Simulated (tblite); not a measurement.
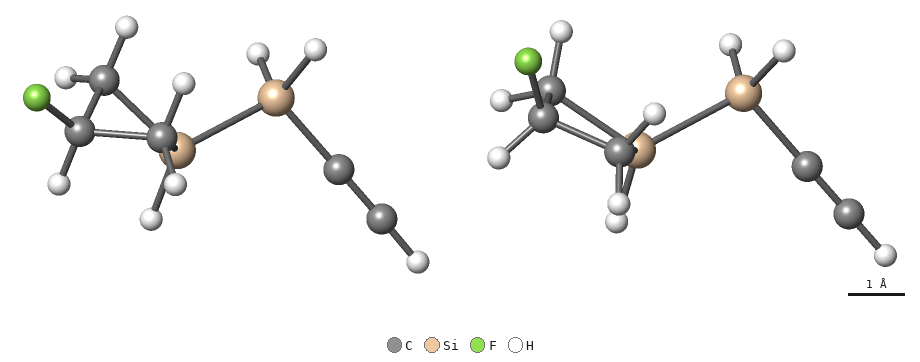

Two geometries of C$_{5}$H$_{9}$FSi$_{2}$, drawn at one scale. One is the start of a relaxation, the other its converged end. Style: ball-and-stick. Shown at a tilt.

The calculation used tblite 0.8.0, GFN2-xTB geometry optimisation, gas phase. 

> Which geometry has the lower energy?

The right one is the relaxed one. Over 96 geometry steps the energy falls by 126.1 kJ/mol. The largest moves after the best rigid fit, 0.87 Å, are those of F and H atoms. By element the largest moves are F 0.87 Å, H 0.86 Å, C 0.38 Å, Si 0.16 Å. Among the contacts that change: Si–Si 2.209 → 2.311 Å, C–Si 1.859 → 1.920 Å, C–Si 1.803 → 1.848 Å, C–C 1.238 → 1.203 Å. Bond angles that change, for instance: C–C–C 85.9° → 100.9°, Si–C–H 109.1° → 120.6°, F–C–H 115.9° → 105.7°. Among other motions, torsion angles change about C–C by about 30°, C–Si by about 20°, C–Si by about 20°.

Cost: the GFN2-xTB geometry optimisation behind this (17 atoms in its input) needed 2.7 s of wall time on one thread of Intel Xeon at 2.5 GHz, with a peak memory of 0.18 GiB. The host was shared with other jobs, which can slow a run.
